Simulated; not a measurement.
**WNH₇F₂: molecular dynamics (part 1 of 3)**

The run: molecular dynamics of WNH₇F₂. Method and program: RKS PBE-D4/def2-SVP.

It belongs to a series of runs on one base structure; here: dynamics from the highest image of the converged band. Figures and captions count atoms from 1; the log counts them from 0 in places.

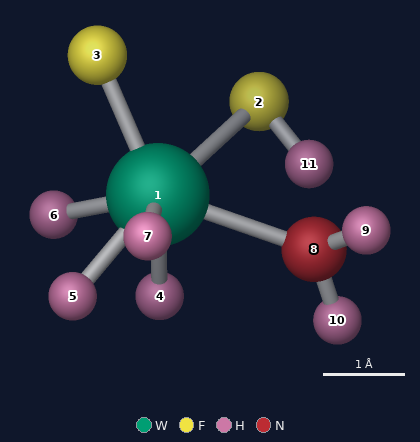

*The structure as given in the input (ball-and-stick view, seen at a tilt; atoms are numbered from 1 in the order of the input). Sticks mark near contacts.*

Input:
```yaml
crystal:
  periodic: [false, false, false]
  atoms:
    - { symbol: W, position_ang: [0.507649, 0.040915, 0.007577] }
    - { symbol: F, position_ang: [1.174106, -0.138655, 2.246296] }
    - { symbol: F, position_ang: [1.170957, -1.724607, 0.057014] }
    - { symbol: H, position_ang: [-0.819951, 0.871532, 0.657453] }
    - { symbol: H, position_ang: [-0.70035, 0.310833, -1.14306] }
    - { symbol: H, position_ang: [-0.944626, -0.733981, 0.266015] }
    - { symbol: H, position_ang: [0.93202, 0.495905, -1.582802] }
    - { symbol: "N", position_ang: [1.160153, 1.804859, 0.852535] }
    - { symbol: H, position_ang: [2.08471, 2.136393, 0.534927] }
    - { symbol: H, position_ang: [0.577558, 2.605935, 1.112443] }
    - { symbol: H, position_ang: [1.279975, 0.885669, 1.954602] }
basis:
  gaussian: { orbitals: def2-SVP }
hamiltonian:
  xc: pbe
  dispersion: d4
md:
  timestep: 0.5
  n_steps: 200
  ensemble: nve
  temperature: 100.0
  initial_velocities: maxwell_boltzmann
  seed: 6239
```

Launch command:
```bash
dft run input.yaml --threads 2 --pin off --max-ram 3072MiB --backend cpu --events-out ev --progress --plain --runs-dir out
```

What the program printed:
```
Engine: dft, aarch64-unknown-linux-gnu
Functional definition: PBE
  parameter kappa = 0.804
  parameter beta = 0.06672455060314922
  exchange = pbe_x(kappa = kappa, mu = beta*pi^2/3)
  correlation = pbe_c(beta = beta)
1181 factors; their error is unknown
mean field evaluation 1: about -8844.2742 eV, gradient 6.6e1 eV
mean field evaluation 2: about -8784.8427 eV, gradient 1.7e2 eV
mean field evaluation 4: about -8851.6805 eV, gradient 1.9e1 eV
mean field evaluation 8: about -8852.6534 eV, gradient 2.7e-1 eV
mean field evaluation 16: about -8852.5881 eV, gradient 2.6e-4 eV
mean field -8852.58811085 eV, -325.3266125740 hartree, gradient 3.8e-5 eV, S^2 0.000000; 0 other end points of the search recorded, 0 dependent functions left out
the calculation of the forces begins
reference -8852.58817863 eV, -325.3266150649 hartree; 23, 23 occupied and 86, 86 virtual orbitals, 1181 factors
md step     0: t =     0.00 fs  T =   100.0 K  F+E_penalty+E_count = -8852.79955988 eV  E_kin = 0.116334 eV  conserved = -8852.68322588 eV  (31 SCF iters)
these checks for a lower state are left out or cut short: starts, cluster_reference, orbital_swaps, neighbouring_geometries, increment
1181 factors; their error is unknown
mean field -8852.58449895 eV, -325.3264798392 hartree, gradient 1.1e-5 eV, S^2 0.000000; 0 other end points of the search recorded, 0 dependent functions left out
the calculation of the forces begins
reference -8852.58456674 eV, -325.3264823302 hartree; 23, 23 occupied and 86, 86 virtual orbitals, 1181 factors
md step     1: t =     0.50 fs  T =    96.9 K  F+E_penalty+E_count = -8852.79586183 eV  E_kin = 0.112736 eV  conserved = -8852.68312624 eV  (35 SCF iters, 7 dispersion substeps)
[... from here on the SCF iterations and repeated set-up lines of each step are left out, up to the last step ...]
md step     2: t =     1.00 fs  T =    88.7 K  F+E_penalty+E_count = -8852.78614686 eV  E_kin = 0.103232 eV  conserved = -8852.68291501 eV  (35 SCF iters, 7 dispersion substeps)
md step     3: t =     1.50 fs  T =    78.2 K  F+E_penalty+E_count = -8852.77365668 eV  E_kin = 0.090980 eV  conserved = -8852.68267694 eV  (35 SCF iters, 7 dispersion substeps)
md step     4: t =     2.00 fs  T =    68.4 K  F+E_penalty+E_count = -8852.76209840 eV  E_kin = 0.079606 eV  conserved = -8852.68249201 eV  (35 SCF iters, 7 dispersion substeps)
md step     5: t =     2.50 fs  T =    61.9 K  F+E_penalty+E_count = -8852.75437575 eV  E_kin = 0.071963 eV  conserved = -8852.68241318 eV  (35 SCF iters, 7 dispersion substeps)
md step     6: t =     3.00 fs  T =    59.5 K  F+E_penalty+E_count = -8852.75173255 eV  E_kin = 0.069276 eV  conserved = -8852.68245669 eV  (34 SCF iters, 7 dispersion substeps)
md step     7: t =     3.50 fs  T =    60.9 K  F+E_penalty+E_count = -8852.75348824 eV  E_kin = 0.070888 eV  conserved = -8852.68260044 eV  (34 SCF iters, 7 dispersion substeps)
md step     8: t =     4.00 fs  T =    64.1 K  F+E_penalty+E_count = -8852.75738972 eV  E_kin = 0.074599 eV  conserved = -8852.68279087 eV  (35 SCF iters, 7 dispersion substeps)
md step     9: t =     4.50 fs  T =    66.6 K  F+E_penalty+E_count = -8852.76047049 eV  E_kin = 0.077515 eV  conserved = -8852.68295557 eV  (35 SCF iters, 7 dispersion substeps)
md step    10: t =     5.00 fs  T =    66.3 K  F+E_penalty+E_count = -8852.76020500 eV  E_kin = 0.077183 eV  conserved = -8852.68302243 eV  (34 SCF iters, 7 dispersion substeps)
md step    11: t =     5.50 fs  T =    62.5 K  F+E_penalty+E_count = -8852.75563349 eV  E_kin = 0.072686 eV  conserved = -8852.68294779 eV  (35 SCF iters, 7 dispersion substeps)
md step    12: t =     6.00 fs  T =    56.1 K  F+E_penalty+E_count = -8852.74800169 eV  E_kin = 0.065252 eV  conserved = -8852.68274922 eV  (35 SCF iters, 7 dispersion substeps)
md step    13: t =     6.50 fs  T =    49.8 K  F+E_penalty+E_count = -8852.74043532 eV  E_kin = 0.057917 eV  conserved = -8852.68251831 eV  (35 SCF iters, 7 dispersion substeps)
md step    14: t =     7.00 fs  T =    46.5 K  F+E_penalty+E_count = -8852.73650317 eV  E_kin = 0.054119 eV  conserved = -8852.68238462 eV  (35 SCF iters, 7 dispersion substeps)
md step    15: t =     7.50 fs  T =    48.0 K  F+E_penalty+E_count = -8852.73824927 eV  E_kin = 0.055813 eV  conserved = -8852.68243625 eV  (35 SCF iters, 7 dispersion substeps)
md step    16: t =     8.00 fs  T =    53.5 K  F+E_penalty+E_count = -8852.74487819 eV  E_kin = 0.062223 eV  conserved = -8852.68265470 eV  (35 SCF iters, 7 dispersion substeps)
md step    17: t =     8.50 fs  T =    60.3 K  F+E_penalty+E_count = -8852.75303216 eV  E_kin = 0.070106 eV  conserved = -8852.68292613 eV  (33 SCF iters, 7 dispersion substeps)
md step    18: t =     9.00 fs  T =    64.8 K  F+E_penalty+E_count = -8852.75850354 eV  E_kin = 0.075386 eV  conserved = -8852.68311744 eV  (35 SCF iters, 7 dispersion substeps)
md step    19: t =     9.50 fs  T =    64.6 K  F+E_penalty+E_count = -8852.75827200 eV  E_kin = 0.075122 eV  conserved = -8852.68315035 eV  (35 SCF iters, 7 dispersion substeps)
md step    20: t =    10.00 fs  T =    59.1 K  F+E_penalty+E_count = -8852.75174650 eV  E_kin = 0.068721 eV  conserved = -8852.68302581 eV  (35 SCF iters, 7 dispersion substeps)
md step    21: t =    10.50 fs  T =    49.9 K  F+E_penalty+E_count = -8852.74080236 eV  E_kin = 0.057999 eV  conserved = -8852.68280324 eV  (35 SCF iters, 7 dispersion substeps)
md step    22: t =    11.00 fs  T =    39.8 K  F+E_penalty+E_count = -8852.72888228 eV  E_kin = 0.046316 eV  conserved = -8852.68256669 eV  (35 SCF iters, 7 dispersion substeps)
md step    23: t =    11.50 fs  T =    32.1 K  F+E_penalty+E_count = -8852.71968359 eV  E_kin = 0.037289 eV  conserved = -8852.68239447 eV  (35 SCF iters, 7 dispersion substeps)
md step    24: t =    12.00 fs  T =    28.9 K  F+E_penalty+E_count = -8852.71591124 eV  E_kin = 0.033572 eV  conserved = -8852.68233931 eV  (35 SCF iters, 7 dispersion substeps)
md step    25: t =    12.50 fs  T =    31.0 K  F+E_penalty+E_count = -8852.71843378 eV  E_kin = 0.036017 eV  conserved = -8852.68241639 eV  (35 SCF iters, 7 dispersion substeps)
md step    26: t =    13.00 fs  T =    37.3 K  F+E_penalty+E_count = -8852.72604192 eV  E_kin = 0.043442 eV  conserved = -8852.68260012 eV  (36 SCF iters, 7 dispersion substeps)
md step    27: t =    13.50 fs  T =    45.6 K  F+E_penalty+E_count = -8852.73586349 eV  E_kin = 0.053034 eV  conserved = -8852.68282967 eV  (35 SCF iters, 7 dispersion substeps)
md step    28: t =    14.00 fs  T =    52.7 K  F+E_penalty+E_count = -8852.74433969 eV  E_kin = 0.061317 eV  conserved = -8852.68302296 eV  (35 SCF iters, 7 dispersion substeps)
md step    29: t =    14.50 fs  T =    56.2 K  F+E_penalty+E_count = -8852.74852360 eV  E_kin = 0.065423 eV  conserved = -8852.68310084 eV  (35 SCF iters, 7 dispersion substeps)
md step    30: t =    15.00 fs  T =    55.3 K  F+E_penalty+E_count = -8852.74730545 eV  E_kin = 0.064285 eV  conserved = -8852.68302029 eV  (35 SCF iters, 7 dispersion substeps)
md step    31: t =    15.50 fs  T =    50.9 K  F+E_penalty+E_count = -8852.74203250 eV  E_kin = 0.059223 eV  conserved = -8852.68280930 eV  (35 SCF iters, 7 dispersion substeps)
md step    32: t =    16.00 fs  T =    45.9 K  F+E_penalty+E_count = -8852.73602122 eV  E_kin = 0.053448 eV  conserved = -8852.68257322 eV  (35 SCF iters, 7 dispersion substeps)
md step    33: t =    16.50 fs  T =    43.4 K  F+E_penalty+E_count = -8852.73291435 eV  E_kin = 0.050468 eV  conserved = -8852.68244655 eV  (34 SCF iters, 7 dispersion substeps)
md step    34: t =    17.00 fs  T =    44.8 K  F+E_penalty+E_count = -8852.73464266 eV  E_kin = 0.052136 eV  conserved = -8852.68250654 eV  (34 SCF iters, 7 dispersion substeps)
md step    35: t =    17.50 fs  T =    49.5 K  F+E_penalty+E_count = -8852.74027214 eV  E_kin = 0.057556 eV  conserved = -8852.68271637 eV  (34 SCF iters, 7 dispersion substeps)
md step    36: t =    18.00 fs  T =    54.7 K  F+E_penalty+E_count = -8852.74655380 eV  E_kin = 0.063601 eV  conserved = -8852.68295292 eV  (34 SCF iters, 7 dispersion substeps)
md step    37: t =    18.50 fs  T =    57.3 K  F+E_penalty+E_count = -8852.74977894 eV  E_kin = 0.066688 eV  conserved = -8852.68309099 eV  (35 SCF iters, 7 dispersion substeps)
md step    38: t =    19.00 fs  T =    55.6 K  F+E_penalty+E_count = -8852.74770517 eV  E_kin = 0.064633 eV  conserved = -8852.68307172 eV  (35 SCF iters, 7 dispersion substeps)
md step    39: t =    19.50 fs  T =    49.5 K  F+E_penalty+E_count = -8852.74051464 eV  E_kin = 0.057600 eV  conserved = -8852.68291425 eV  (34 SCF iters, 7 dispersion substeps)
md step    40: t =    20.00 fs  T =    41.2 K  F+E_penalty+E_count = -8852.73056902 eV  E_kin = 0.047880 eV  conserved = -8852.68268856 eV  (34 SCF iters, 7 dispersion substeps)
md step    41: t =    20.50 fs  T =    33.4 K  F+E_penalty+E_count = -8852.72134459 eV  E_kin = 0.038866 eV  conserved = -8852.68247893 eV  (35 SCF iters, 7 dispersion substeps)
md step    42: t =    21.00 fs  T =    29.0 K  F+E_penalty+E_count = -8852.71610699 eV  E_kin = 0.033751 eV  conserved = -8852.68235598 eV  (34 SCF iters, 7 dispersion substeps)
md step    43: t =    21.50 fs  T =    29.6 K  F+E_penalty+E_count = -8852.71678422 eV  E_kin = 0.034426 eV  conserved = -8852.68235840 eV  (35 SCF iters, 7 dispersion substeps)
md step    44: t =    22.00 fs  T =    35.1 K  F+E_penalty+E_count = -8852.72333876 eV  E_kin = 0.040854 eV  conserved = -8852.68248522 eV  (35 SCF iters, 7 dispersion substeps)
md step    45: t =    22.50 fs  T =    43.9 K  F+E_penalty+E_count = -8852.73377998 eV  E_kin = 0.051083 eV  conserved = -8852.68269671 eV  (35 SCF iters, 7 dispersion substeps)
md step    46: t =    23.00 fs  T =    53.2 K  F+E_penalty+E_count = -8852.74480430 eV  E_kin = 0.061881 eV  conserved = -8852.68292321 eV  (34 SCF iters, 7 dispersion substeps)
md step    47: t =    23.50 fs  T =    60.0 K  F+E_penalty+E_count = -8852.75290601 eV  E_kin = 0.069823 eV  conserved = -8852.68308292 eV  (35 SCF iters, 7 dispersion substeps)
md step    48: t =    24.00 fs  T =    62.4 K  F+E_penalty+E_count = -8852.75566657 eV  E_kin = 0.072559 eV  conserved = -8852.68310774 eV  (34 SCF iters, 7 dispersion substeps)
md step    49: t =    24.50 fs  T =    60.0 K  F+E_penalty+E_count = -8852.75279813 eV  E_kin = 0.069822 eV  conserved = -8852.68297617 eV  (34 SCF iters, 7 dispersion substeps)
md step    50: t =    25.00 fs  T =    54.7 K  F+E_penalty+E_count = -8852.74642652 eV  E_kin = 0.063686 eV  conserved = -8852.68274067 eV  (35 SCF iters, 7 dispersion substeps)
md step    51: t =    25.50 fs  T =    49.6 K  F+E_penalty+E_count = -8852.74023534 eV  E_kin = 0.057716 eV  conserved = -8852.68251958 eV  (35 SCF iters, 7 dispersion substeps)
md step    52: t =    26.00 fs  T =    47.5 K  F+E_penalty+E_count = -8852.73764532 eV  E_kin = 0.055210 eV  conserved = -8852.68243527 eV  (35 SCF iters, 7 dispersion substeps)
md step    53: t =    26.50 fs  T =    49.4 K  F+E_penalty+E_count = -8852.73996526 eV  E_kin = 0.057431 eV  conserved = -8852.68253394 eV  (35 SCF iters, 7 dispersion substeps)
md step    54: t =    27.00 fs  T =    54.1 K  F+E_penalty+E_count = -8852.74570231 eV  E_kin = 0.062950 eV  conserved = -8852.68275196 eV  (35 SCF iters, 7 dispersion substeps)
md step    55: t =    27.50 fs  T =    58.9 K  F+E_penalty+E_count = -8852.75150970 eV  E_kin = 0.068546 eV  conserved = -8852.68296322 eV  (35 SCF iters, 7 dispersion substeps)
md step    56: t =    28.00 fs  T =    61.1 K  F+E_penalty+E_count = -8852.75409129 eV  E_kin = 0.071030 eV  conserved = -8852.68306135 eV  (34 SCF iters, 7 dispersion substeps)
md step    57: t =    28.50 fs  T =    59.2 K  F+E_penalty+E_count = -8852.75185085 eV  E_kin = 0.068840 eV  conserved = -8852.68301053 eV  (35 SCF iters, 7 dispersion substeps)
md step    58: t =    29.00 fs  T =    53.9 K  F+E_penalty+E_count = -8852.74549405 eV  E_kin = 0.062650 eV  conserved = -8852.68284431 eV  (34 SCF iters, 7 dispersion substeps)
md step    59: t =    29.50 fs  T =    47.2 K  F+E_penalty+E_count = -8852.73755544 eV  E_kin = 0.054921 eV  conserved = -8852.68263432 eV  (35 SCF iters, 7 dispersion substeps)
md step    60: t =    30.00 fs  T =    42.0 K  F+E_penalty+E_count = -8852.73129482 eV  E_kin = 0.048836 eV  conserved = -8852.68245849 eV  (36 SCF iters, 7 dispersion substeps)
md step    61: t =    30.50 fs  T =    40.5 K  F+E_penalty+E_count = -8852.72946519 eV  E_kin = 0.047088 eV  conserved = -8852.68237743 eV  (35 SCF iters, 7 dispersion substeps)
md step    62: t =    31.00 fs  T =    43.8 K  F+E_penalty+E_count = -8852.73333652 eV  E_kin = 0.050915 eV  conserved = -8852.68242109 eV  (35 SCF iters, 7 dispersion substeps)
md step    63: t =    31.50 fs  T =    51.3 K  F+E_penalty+E_count = -8852.74221570 eV  E_kin = 0.059635 eV  conserved = -8852.68258095 eV  (35 SCF iters, 7 dispersion substeps)
md step    64: t =    32.00 fs  T =    60.8 K  F+E_penalty+E_count = -8852.75358406 eV  E_kin = 0.070773 eV  conserved = -8852.68281119 eV  (35 SCF iters, 7 dispersion substeps)
md step    65: t =    32.50 fs  T =    69.5 K  F+E_penalty+E_count = -8852.76383587 eV  E_kin = 0.080798 eV  conserved = -8852.68303779 eV  (35 SCF iters, 7 dispersion substeps)
md step    66: t =    33.00 fs  T =    74.2 K  F+E_penalty+E_count = -8852.76946219 eV  E_kin = 0.086286 eV  conserved = -8852.68317619 eV  (35 SCF iters, 7 dispersion substeps)
md step    67: t =    33.50 fs  T =    73.3 K  F+E_penalty+E_count = -8852.76837720 eV  E_kin = 0.085217 eV  conserved = -8852.68316011 eV  (35 SCF iters, 7 dispersion substeps)
md step    68: t =    34.00 fs  T =    67.0 K  F+E_penalty+E_count = -8852.76092435 eV  E_kin = 0.077946 eV  conserved = -8852.68297788 eV  (35 SCF iters, 7 dispersion substeps)
md step    69: t =    34.50 fs  T =    57.9 K  F+E_penalty+E_count = -8852.75000631 eV  E_kin = 0.067308 eV  conserved = -8852.68269787 eV  (35 SCF iters, 7 dispersion substeps)
md step    70: t =    35.00 fs  T =    49.4 K  F+E_penalty+E_count = -8852.73998077 eV  E_kin = 0.057527 eV  conserved = -8852.68245388 eV  (35 SCF iters, 7 dispersion substeps)
md step    71: t =    35.50 fs  T =    44.9 K  F+E_penalty+E_count = -8852.73460859 eV  E_kin = 0.052236 eV  conserved = -8852.68237261 eV  (35 SCF iters, 7 dispersion substeps)
md step    72: t =    36.00 fs  T =    45.3 K  F+E_penalty+E_count = -8852.73514614 eV  E_kin = 0.052657 eV  conserved = -8852.68248871 eV  (34 SCF iters, 7 dispersion substeps)
md step    73: t =    36.50 fs  T =    49.1 K  F+E_penalty+E_count = -8852.73982078 eV  E_kin = 0.057099 eV  conserved = -8852.68272189 eV  (35 SCF iters, 7 dispersion substeps)
md step    74: t =    37.00 fs  T =    53.4 K  F+E_penalty+E_count = -8852.74502910 eV  E_kin = 0.062093 eV  conserved = -8852.68293648 eV  (35 SCF iters, 7 dispersion substeps)
md step    75: t =    37.50 fs  T =    55.3 K  F+E_penalty+E_count = -8852.74739259 eV  E_kin = 0.064365 eV  conserved = -8852.68302796 eV  (35 SCF iters, 7 dispersion substeps)
md step    76: t =    38.00 fs  T =    53.7 K  F+E_penalty+E_count = -8852.74538878 eV  E_kin = 0.062420 eV  conserved = -8852.68296873 eV  (34 SCF iters, 7 dispersion substeps)
md step    77: t =    38.50 fs  T =    49.0 K  F+E_penalty+E_count = -8852.73983488 eV  E_kin = 0.057035 eV  conserved = -8852.68279961 eV  (35 SCF iters, 7 dispersion substeps)
md step    78: t =    39.00 fs  T =    43.6 K  F+E_penalty+E_count = -8852.73329840 eV  E_kin = 0.050702 eV  conserved = -8852.68259627 eV  (34 SCF iters, 7 dispersion substeps)
md step    79: t =    39.50 fs  T =    40.0 K  F+E_penalty+E_count = -8852.72892639 eV  E_kin = 0.046489 eV  conserved = -8852.68243708 eV  (33 SCF iters, 7 dispersion substeps)
md step    80: t =    40.00 fs  T =    40.2 K  F+E_penalty+E_count = -8852.72920209 eV  E_kin = 0.046821 eV  conserved = -8852.68238086 eV  (33 SCF iters, 7 dispersion substeps)
md step    81: t =    40.50 fs  T =    45.2 K  F+E_penalty+E_count = -8852.73500301 eV  E_kin = 0.052551 eV  conserved = -8852.68245239 eV  (34 SCF iters, 7 dispersion substeps)
md step    82: t =    41.00 fs  T =    53.8 K  F+E_penalty+E_count = -8852.74520497 eV  E_kin = 0.062569 eV  conserved = -8852.68263547 eV  (34 SCF iters, 7 dispersion substeps)
md step    83: t =    41.50 fs  T =    63.7 K  F+E_penalty+E_count = -8852.75694807 eV  E_kin = 0.074074 eV  conserved = -8852.68287425 eV  (34 SCF iters, 7 dispersion substeps)
md step    84: t =    42.00 fs  T =    71.7 K  F+E_penalty+E_count = -8852.76653140 eV  E_kin = 0.083446 eV  conserved = -8852.68308568 eV  (34 SCF iters, 7 dispersion substeps)
md step    85: t =    42.50 fs  T =    75.3 K  F+E_penalty+E_count = -8852.77072836 eV  E_kin = 0.087545 eV  conserved = -8852.68318330 eV  (33 SCF iters, 7 dispersion substeps)
md step    86: t =    43.00 fs  T =    73.1 K  F+E_penalty+E_count = -8852.76813311 eV  E_kin = 0.085022 eV  conserved = -8852.68311114 eV  (34 SCF iters, 7 dispersion substeps)
md step    87: t =    43.50 fs  T =    66.3 K  F+E_penalty+E_count = -8852.75998984 eV  E_kin = 0.077108 eV  conserved = -8852.68288142 eV  (34 SCF iters, 7 dispersion substeps)
md step    88: t =    44.00 fs  T =    57.9 K  F+E_penalty+E_count = -8852.74994565 eV  E_kin = 0.067356 eV  conserved = -8852.68259015 eV  (34 SCF iters, 7 dispersion substeps)
```

Run time: the PBE-D4/def2-SVP dynamics run behind this (11 atoms in its input) took 6.8 min on 2 threads of Arm Neoverse V2, with a peak memory of 0.16 GiB. The host was shared, so the time is rough. The program was a development build.
